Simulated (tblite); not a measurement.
**Geometry relaxation of C$_{2}$H$_{13}$ClSi$_{4}$**

The run: geometry relaxation of C$_{2}$H$_{13}$ClSi$_{4}$, SMILES C[Si]([SiH3])([SiH3])[SiH2]CCl. Method and program: GFN2-xTB geometry optimisation, gas phase (tblite 0.8.0).

It belongs to a series of runs on one base structure; here: H on Si replaced by CH2Cl.

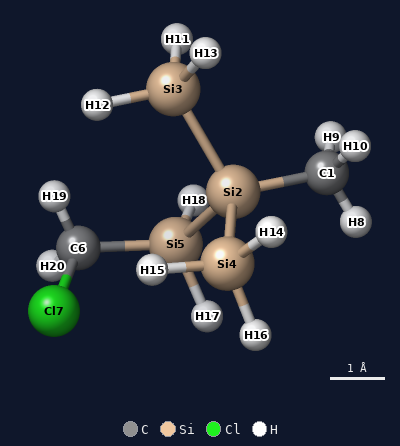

**Figure 1.** The input geometry (ball-and-stick view, seen at a tilt; atoms are numbered from 1 in the order of the input). Bond lengths as drawn: C–Cl 1.78 Å, C–H 1.09 to 1.11 Å, C–Si 1.83 to 1.84 Å, H–Si 1.47 to 1.50 Å and Si–Si 2.27 to 2.29 Å.

**Input**
```
{"job": {"kind": "relax", "xc": "GFN2-xTB", "basis": "xTB"}, "charge": 0, "multiplicity": 1}
C     -0.874500    -1.609900    -1.619500
Si    -0.414800    -0.251100    -0.468500
Si    -1.913900    -0.080800     1.232500
Si    -0.379100     1.749300    -1.546600
Si     1.624500    -0.691100     0.473100
C      2.030600     0.388300     1.889700
Cl     2.353800     2.051400     1.343600
H     -0.159900    -1.697100    -2.436700
H     -0.921200    -2.580200    -1.110800
H     -1.871700    -1.431300    -2.060400
H     -2.009700    -1.371600     1.953000
H     -1.485100     0.959100     2.193500
H     -3.270400     0.268600     0.707500
H     -1.660000     1.932700    -2.258500
H     -0.213700     2.868900    -0.577000
H      0.718000     1.767300    -2.523600
H      2.673700    -0.632900    -0.585700
H      1.587200    -2.106900     0.930600
H      1.235900     0.433300     2.643300
H      2.945100     0.044600     2.407300
```

The first line tells a small driver script what to run in tblite; the rest is the geometry in Å.

Run on 1 CPU thread, shared host.

Command:
```bash
OMP_NUM_THREADS=1 python <driver script> task.json out
```

**The program's output**
```
step      E/eV     max force
  0    -607.15793    2.618
  1    -607.33340    0.839
  2    -607.37622    0.346
  3    -607.40839    0.414
  4    -607.43440    0.386
  5    -607.47205    0.385
  6    -607.50305    0.374
  7    -607.52852    0.368
  8    -607.54594    0.312
  9    -607.56153    0.237
 10    -607.57582    0.202
 11    -607.58449    0.172
 12    -607.58816    0.144
 13    -607.59002    0.095
 14    -607.59154    0.097
 15    -607.59276    0.078
 16    -607.59365    0.076
 17    -607.59449    0.076
 18    -607.59551    0.083
 19    -607.59668    0.077
 20    -607.59772    0.073
 21    -607.59841    0.061
 22    -607.59894    0.058
 23    -607.59957    0.067
 24    -607.60036    0.073
 25    -607.60130    0.085
 26    -607.60226    0.088
 27    -607.60323    0.102
 28    -607.60420    0.096
 29    -607.60503    0.060
 30    -607.60561    0.048
 31    -607.60601    0.054
 32    -607.60643    0.068
 33    -607.60697    0.059
 34    -607.60758    0.067
 35    -607.60814    0.058
 36    -607.60857    0.056
 37    -607.60893    0.058
 38    -607.60927    0.048
 39    -607.60956    0.046
 40    -607.60979    0.043
 41    -607.61002    0.056
 42    -607.61030    0.073
 43    -607.61070    0.076
 44    -607.61120    0.057
 45    -607.61165    0.055
 46    -607.61200    0.052
 47    -607.61232    0.063
 48    -607.61269    0.068
 49    -607.61309    0.061
 50    -607.61345    0.063
 51    -607.61376    0.050
 52    -607.61407    0.049
 53    -607.61443    0.052
 54    -607.61484    0.047
 55    -607.61519    0.042
 56    -607.61545    0.033
 57    -607.61570    0.039
 58    -607.61588    0.036
 59    -607.61601    0.029
 60    -607.61608    0.022
 61    -607.61618    0.023
 62    -607.61627    0.031
 63    -607.61641    0.035
 64    -607.61651    0.033
 65    -607.61659    0.026
 66    -607.61664    0.019
 67    -607.61670    0.022
 68    -607.61676    0.023
 69    -607.61683    0.028
 70    -607.61691    0.030
 71    -607.61704    0.039
 72    -607.61722    0.049
 73    -607.61741    0.036
 74    -607.61754    0.025
 75    -607.61765    0.024
 76    -607.61779    0.045
 77    -607.61796    0.055
 78    -607.61814    0.042
 79    -607.61827    0.032
 80    -607.61838    0.028
 81    -607.61851    0.036
 82    -607.61867    0.040
 83    -607.61879    0.032
 84    -607.61888    0.030
 85    -607.61898    0.025
 86    -607.61919    0.043
 87    -607.61941    0.050
 88    -607.61970    0.038
 89    -607.61984    0.022
 90    -607.61990    0.019
 91    -607.61996    0.020
 92    -607.62006    0.029
 93    -607.62020    0.029
 94    -607.62033    0.018
 95    -607.62041    0.018
 96    -607.62045    0.019
 97    -607.62049    0.021
 98    -607.62056    0.023
 99    -607.62069    0.026
100    -607.62083    0.029
101    -607.62103    0.035
102    -607.62126    0.036
103    -607.62153    0.041
104    -607.62178    0.031
105    -607.62196    0.028
106    -607.62210    0.027
107    -607.62225    0.031
108    -607.62244    0.039
109    -607.62262    0.033
110    -607.62274    0.019
111    -607.62279    0.017
112    -607.62282    0.014
113    -607.62285    0.017
114    -607.62288    0.014
115    -607.62296    0.012
116    -607.62299    0.011
117    -607.62302    0.012
118    -607.62304    0.013
119    -607.62307    0.013
120    -607.62311    0.017
121    -607.62315    0.020
122    -607.62319    0.018
123    -607.62323    0.011
124    -607.62326    0.014
125    -607.62329    0.012
126    -607.62331    0.011
127    -607.62333    0.010
```

**Trajectory as extended XYZ (Å, eV, eV/Å), 5 of the 128 frames kept, from step=0 to step=127**
```
20
Properties=species:S:1:pos:R:3:forces:R:3 step=0 energy=-607.15793
C    -0.8745   -1.6099   -1.6195   -0.7780  -1.2620  -0.9930
Si   -0.4148   -0.2511   -0.4685    0.4640   1.0220   0.9330
Si   -1.9139   -0.0808    1.2325   -0.9130  -0.0790   0.4700
Si   -0.3791    1.7493   -1.5466   -0.0520   0.8080  -0.3020
Si    1.6245   -0.6911    0.4731   -0.0180  -1.7460  -1.9500
C     2.0306    0.3883    1.8897    0.8030   0.5690   1.8100
Cl    2.3538    2.0514    1.3436   -0.0570   0.0720  -0.0280
H    -0.1599   -1.6971   -2.4367   -0.1200  -0.0910   0.0060
H    -0.9212   -2.5802   -1.1108    0.0280   0.2090  -0.2080
H    -1.8717   -1.4313   -2.0604    0.4840  -0.1490   0.1170
H    -2.0097   -1.3716    1.9530   -0.1170   0.3050   0.0200
H    -1.4851    0.9591    2.1935   -0.1980  -0.2130  -0.1200
H    -3.2704    0.2686    0.7075    0.3970  -0.1030   0.3640
H    -1.6600    1.9327   -2.2585    0.2220   0.1520   0.0170
H    -0.2137    2.8689   -0.5770   -0.0610  -0.3080  -0.4220
H     0.7180    1.7673   -2.5236   -0.1110   0.1970   0.0030
H     2.6737   -0.6329   -0.5857   -0.0400   0.0290   0.4880
H     1.5872   -2.1069    0.9306    0.2570   0.2710   0.1310
H     1.2359    0.4333    2.6433    0.1680   0.0670  -0.1880
H     2.9451    0.0446    2.4073   -0.3580   0.2500  -0.1480
20
Properties=species:S:1:pos:R:3:forces:R:3 step=32 energy=-607.60643
C    -0.8888   -1.5799   -1.6104   -0.0010  -0.0090  -0.0090
Si   -0.3929   -0.1676   -0.4078   -0.0390  -0.0210  -0.0270
Si   -2.0036   -0.1159    1.2987   -0.0110   0.0090   0.0020
Si   -0.3674    1.8280   -1.6396    0.0050   0.0170   0.0150
Si    1.6875   -0.8463    0.4227    0.0390  -0.0080  -0.0100
C     2.0656    0.3227    1.8879    0.0100   0.0590   0.0320
Cl    2.1973    1.9870    1.2518   -0.0180   0.0010   0.0030
H    -0.1745   -1.6708   -2.4242   -0.0210  -0.0190   0.0000
H    -0.9259   -2.5382   -1.0993   -0.0110   0.0010  -0.0350
H    -1.8658   -1.4050   -2.0523    0.0180  -0.0020   0.0130
H    -2.1334   -1.3719    2.0459    0.0040   0.0010  -0.0040
H    -1.6474    0.9099    2.2814   -0.0070   0.0120   0.0330
H    -3.3506    0.2171    0.8252    0.0100  -0.0100  -0.0010
H    -1.6177    2.0283   -2.3825    0.0020  -0.0120  -0.0080
H    -0.2272    2.9754   -0.7454    0.0010   0.0230  -0.0120
H     0.7109    1.8976   -2.6285    0.0120  -0.0040  -0.0050
H     2.8542   -0.7155   -0.4597    0.0040  -0.0150  -0.0180
H     1.7996   -2.1988    0.9992   -0.0120   0.0150   0.0040
H     1.2720    0.3422    2.6298   -0.0060  -0.0180   0.0340
H     3.0027    0.1125    2.3939    0.0210  -0.0200  -0.0080
20
Properties=species:S:1:pos:R:3:forces:R:3 step=64 energy=-607.61651
C    -0.9218   -1.5415   -1.6099    0.0030  -0.0020  -0.0070
Si   -0.3922   -0.1463   -0.3984   -0.0070  -0.0230   0.0230
Si   -2.0032   -0.1219    1.3109   -0.0030   0.0010   0.0060
Si   -0.3382    1.8218   -1.6742    0.0030  -0.0010  -0.0060
Si    1.6863   -0.8383    0.4401   -0.0160   0.0160  -0.0010
C     2.1065    0.3218    1.9068   -0.0050  -0.0060   0.0030
Cl    1.9835    2.0195    1.3638   -0.0060  -0.0070   0.0010
H    -0.2210   -1.6417   -2.4336    0.0090  -0.0020  -0.0040
H    -0.9841   -2.5080   -1.1179   -0.0020   0.0080   0.0070
H    -1.8968   -1.3304   -2.0398   -0.0020  -0.0110   0.0020
H    -2.1006   -1.3972    2.0319    0.0060   0.0090  -0.0030
H    -1.6920    0.8935    2.3201   -0.0010   0.0000  -0.0030
H    -3.3565    0.1694    0.8278    0.0050   0.0060   0.0020
H    -1.5555    1.9625   -2.4834    0.0010   0.0010  -0.0010
H    -0.2495    3.0184   -0.8408   -0.0020   0.0100   0.0040
H     0.7809    1.8558   -2.6201    0.0110   0.0030   0.0020
H     2.8453   -0.7509   -0.4586    0.0050   0.0050  -0.0050
H     1.7728   -2.1813    1.0396    0.0060  -0.0090  -0.0060
H     1.4137    0.2141    2.7382    0.0120   0.0000  -0.0060
H     3.1173    0.1914    2.2843   -0.0180   0.0010  -0.0080
20
Properties=species:S:1:pos:R:3:forces:R:3 step=95 energy=-607.62041
C    -0.9353   -1.5598   -1.5921   -0.0070   0.0010  -0.0030
Si   -0.4200   -0.1481   -0.3938    0.0040   0.0000   0.0020
Si   -2.0077   -0.0853    1.3349    0.0030   0.0060  -0.0020
Si   -0.3070    1.8117   -1.6831   -0.0040  -0.0030   0.0130
Si    1.6792   -0.8262    0.3987   -0.0010  -0.0050   0.0000
C     2.0897    0.2929    1.8990    0.0030   0.0000   0.0030
Cl    1.7613    1.9974    1.4749    0.0020  -0.0020  -0.0010
H    -0.2195   -1.6676   -2.4024   -0.0070  -0.0090  -0.0010
H    -1.0000   -2.5185   -1.0855    0.0000   0.0030   0.0000
H    -1.9045   -1.3625   -2.0403   -0.0080   0.0020   0.0000
H    -2.0955   -1.3456    2.0831    0.0010   0.0040  -0.0060
H    -1.6744    0.9491    2.3158    0.0060   0.0040   0.0040
H    -3.3675    0.2073    0.8711    0.0040  -0.0060  -0.0080
H    -1.4432    1.9336   -2.6041   -0.0030  -0.0080  -0.0090
H    -0.3164    3.0158   -0.8542   -0.0020   0.0010  -0.0020
H     0.8998    1.8562   -2.5144   -0.0010   0.0080  -0.0020
H     2.8101   -0.6687   -0.5273    0.0080   0.0130   0.0090
H     1.8361   -2.1869    0.9411    0.0020  -0.0050   0.0000
H     1.4765    0.0698    2.7683   -0.0070   0.0000   0.0020
H     3.1331    0.2461    2.1969    0.0060  -0.0030   0.0010
20
Properties=species:S:1:pos:R:3:forces:R:3 step=127 energy=-607.62333
C    -0.9670   -1.5746   -1.5718    0.0020   0.0000   0.0010
Si   -0.3977   -0.1568   -0.4050   -0.0010  -0.0010   0.0000
Si   -1.9740   -0.0443    1.3308    0.0030  -0.0030   0.0000
Si   -0.3036    1.8013   -1.6963    0.0010   0.0000  -0.0020
Si    1.7144   -0.8191    0.3676   -0.0020   0.0030   0.0000
C     2.0693    0.2526    1.9168   -0.0010  -0.0100   0.0000
Cl    1.6928    1.9588    1.5429    0.0030   0.0020   0.0000
H    -0.2748   -1.7154   -2.3971   -0.0020   0.0030  -0.0010
H    -1.0439   -2.5227   -1.0472    0.0000   0.0000   0.0000
H    -1.9423   -1.3596   -1.9989    0.0040  -0.0010  -0.0010
H    -2.0715   -1.2920    2.0976   -0.0010  -0.0040   0.0080
H    -1.6371    1.0052    2.2932    0.0030   0.0010   0.0030
H    -3.3295    0.2449    0.8530   -0.0020  -0.0010   0.0000
H    -1.3793    1.8548   -2.6934   -0.0010   0.0010  -0.0050
H    -0.4440    2.9977   -0.8673   -0.0020   0.0050  -0.0030
H     0.9507    1.9310   -2.4435    0.0020   0.0000   0.0000
H     2.8434   -0.5642   -0.5388    0.0040   0.0020   0.0010
H     1.9294   -2.1953    0.8472   -0.0070  -0.0010  -0.0010
H     1.4499   -0.0192    2.7679    0.0000   0.0030  -0.0010
H     3.1095    0.2276    2.2290   -0.0030   0.0000   0.0000
```

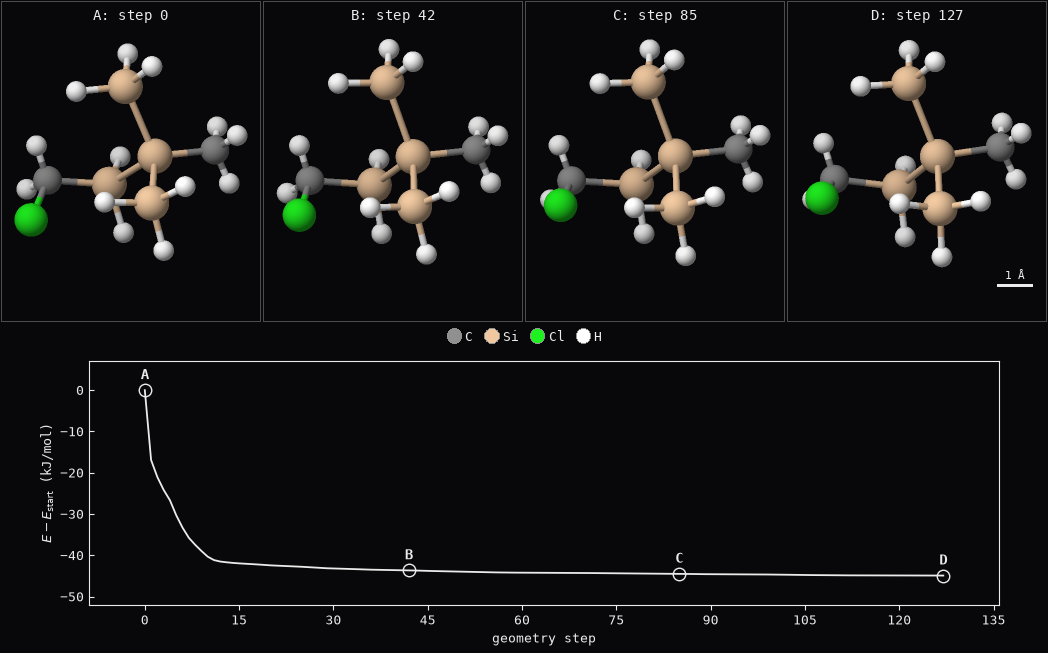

**Figure 2.** Frames of the relaxation (ball-and-stick view, seen at a tilt) above the curves, on which the letters mark them (steps are counted from 0).

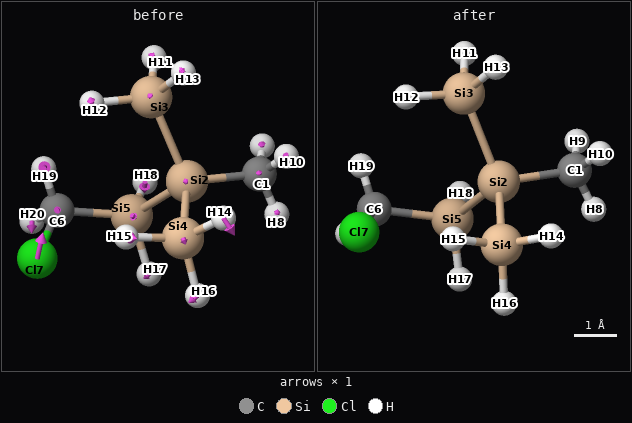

**Figure 3.** Before (left) and after (right) the relaxation, at one scale (ball-and-stick view, seen at a tilt). The pink arrows give the displacements, at true length. The atom that moves furthest after the best rigid fit is Cl7 (0.69 Å). By element the largest moves are Cl 0.69 Å, H 0.52 Å, Si 0.19 Å, C 0.14 Å. Among the contacts that change: Si5–C6 1.827 → 1.917 Å, C1–Si2 1.839 → 1.922 Å, Si2–Si3 2.274 → 2.347 Å, Si2–Si5 2.289 → 2.344 Å. Among the angles that change: Si2–Si5–H18 106.7° → 120.2°, Si2–Si5–C6 113.8° → 106.0°, Si2–Si5–H17 109.1° → 116.1°. After 127 geometry steps the energy has fallen by 44.9 kJ/mol. Largest force component: 1.9 eV/Å at the start, 0.01 eV/Å at the end. (Atoms are counted from 1 in the order of the input.)

**Results in brief**

| quantity | value |
| --- | --- |
| outcome | converged |
| total energy | −607.6233 eV |
| wall time | 1.6 s |
| peak memory | 0.18 GiB |

Hardware used: one thread of Arm Neoverse V1. The machine was shared with other jobs.
